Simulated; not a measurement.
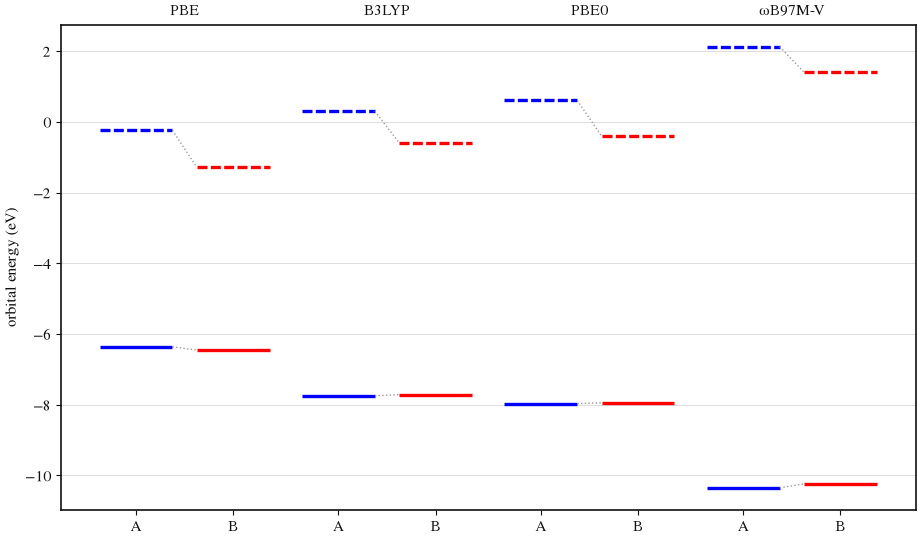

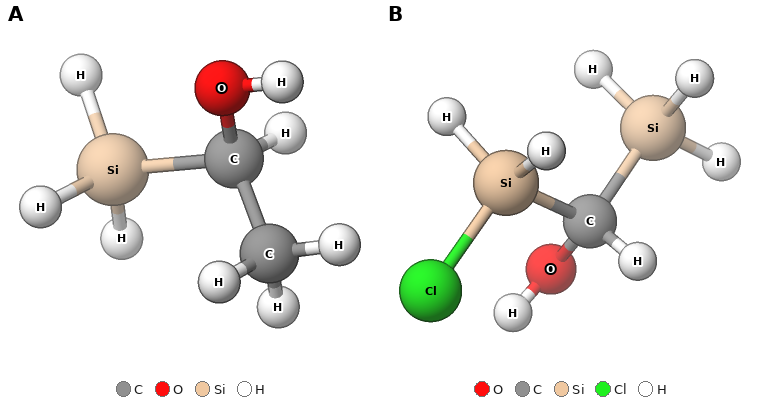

One change: A, C₂H₈OSi (SMILES C[C@H](O)[SiH3]), becomes B, CH₇ClOSi₂ (SMILES O[C@@H]([SiH3])[SiH2]Cl). CH₃ on C is replaced by SiH₂Cl (bound through Si). HOMO (solid) and LUMO (dashed) computed in def2-TZVPP at PBE0-D4/def2-TZVP geometries, both minima by their frequencies, gas phase. Empty levels above zero depend strongly on the basis.

What does the change do to HOMO and LUMO?

Answer. PBE: the HOMO falls by 0.09 eV, the LUMO falls by 1.04 eV, and the separation goes from 6.12 to 5.17 eV. B3LYP: the HOMO rises by 0.03 eV, the LUMO falls by 0.89 eV, and the separation goes from 8.04 to 7.12 eV. PBE0: the HOMO rises by 0.02 eV, the LUMO falls by 1.01 eV, and the separation goes from 8.57 to 7.54 eV. ωB97M-V: the HOMO rises by 0.11 eV, the LUMO falls by 0.72 eV, and the separation goes from 12.47 to 11.64 eV.

Do the functionals agree on the effect?

Answer. Not on every direction; the HOMO shift lies between −0.09 and 0.11 eV and the LUMO shift between −1.04 and −0.72 eV, while the separations themselves differ by up to 6.5 eV between functionals.

Caveats: one conformer of each flexible molecule.
